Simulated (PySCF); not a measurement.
# C$_{10}$H$_{24}$Si$_{3}$: what the fields show

```
atom    x (Å)    y (Å)    z (Å)
  Si   0.5648  -0.0289   0.3322
   C   0.7574   0.0815   2.2065
   C   1.6837   0.8117   2.8418
   H   0.0318  -0.4621   2.8276
   H   2.4404   1.3859   2.2949
   H   1.7330   0.8678   3.9355
   C   2.2418  -0.1211  -0.5225
   C   3.4097  -0.4333   0.0536
   H   2.2462   0.0668  -1.6062
   H   3.4843  -0.6386   1.1272
   H   4.3410  -0.4980  -0.5205
  Si  -0.5512   1.9136  -0.3806
   C  -1.0202   1.7808  -2.2065
   C  -2.1090   2.1516   0.6583
   C   0.6020   3.3853  -0.1215
   H  -1.4913   2.7147  -2.5549
   H  -1.7366   0.9605  -2.3714
   H  -0.1375   1.5915  -2.8373
   H  -2.8109   1.3126   0.5340
   H  -1.8498   2.2201   1.7266
   H  -2.6324   3.0792   0.3745
   H   0.8806   3.4729   0.9405
   H   1.5288   3.2683  -0.7047
   H   0.1201   4.3284  -0.4277
  Si  -0.5995  -1.9841  -0.2529
   C  -2.4223  -1.8600   0.2290
   C  -0.4568  -2.2330  -2.1196
   C   0.1990  -3.4454   0.6355
   H  -2.9515  -2.7997   0.0010
   H  -2.9220  -1.0485  -0.3232
   H  -2.5411  -1.6574   1.3051
   H  -0.8908  -1.3873  -2.6751
   H   0.5990  -2.3272  -2.4187
   H  -0.9816  -3.1504  -2.4334
   H   1.2700  -3.5070   0.3866
   H   0.1139  -3.3377   1.7284
   H  -0.2775  -4.3972   0.3485
```

Geometry: PBE0-D3(BJ)/def2-SVP.

The calculation used PySCF, PBE0/pcSseg-1, SCF density, gas phase, non-relativistic.

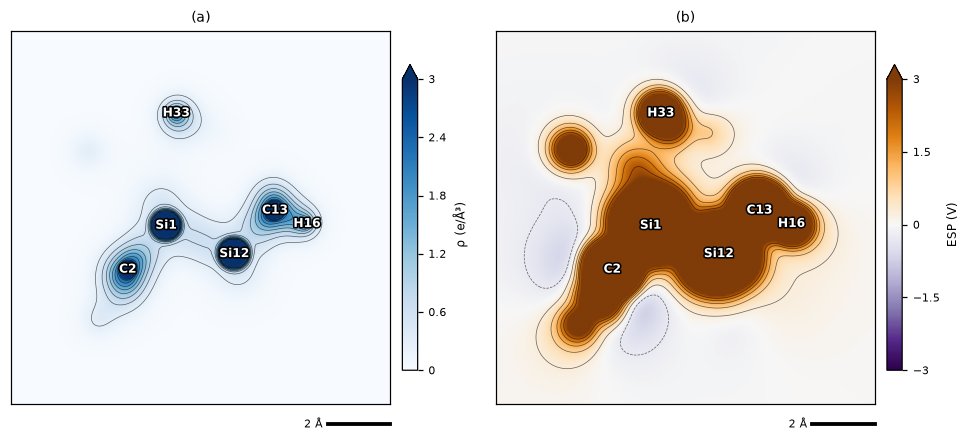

Figure 1. (a) electron density; (b) electrostatic potential on the plane of atoms Si12, C13 and H16.

### Describe what can be read from this map.

The section cuts through Si, C and H sites. C–Si (1.89 Å): the density is about 0.91 e/Å³ at the midpoint. Si–Si (2.35 Å): the density is about 0.64 e/Å³ at the midpoint. C–H (1.10 Å): ρ at the midpoint is about 1.9 e/Å³. In this plane, outside the dense part of the molecule, the potential is most negative (−0.7 V) near C3, which lies off the plane.

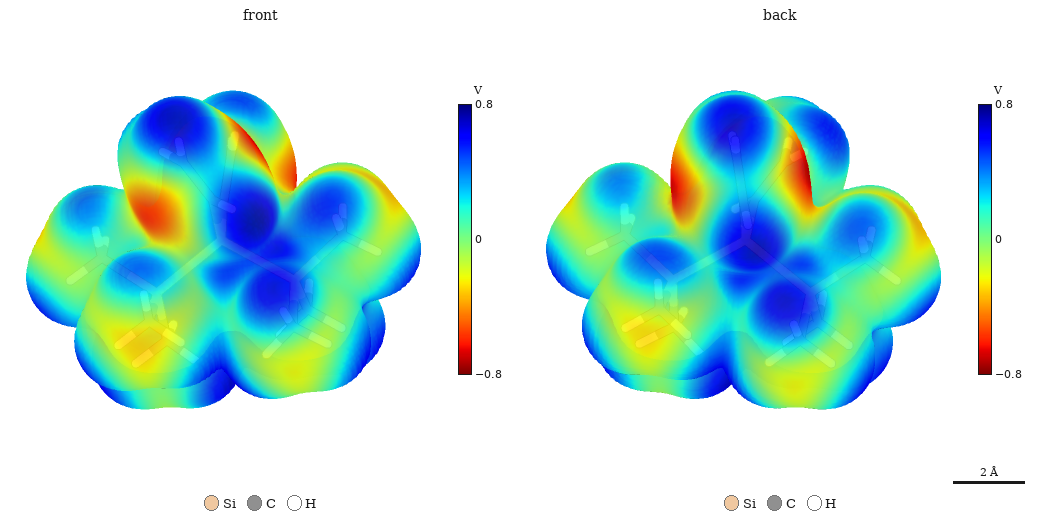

Figure 2. The electrostatic potential painted on the density surface at 0.002 e/bohr³, seen from the front and from behind; red is negative and blue positive.

### Where is the surface potential most negative and most positive?

The most negative region (about −0.7 V) lies over the π face of C2, C3, C7 and C8, the most positive (about +0.7 V) over the H atoms.

### How polar is the molecule by this calculation?

Its dipole moment is 0.25 D.

Cost: the PBE0/pcSseg-1 NMR shielding run behind this (37 atoms in its input) took 73 s of wall time on 2 threads of AMD EPYC 9R45, with a peak memory of 2.9 GiB. The host was shared, so the time is rough.
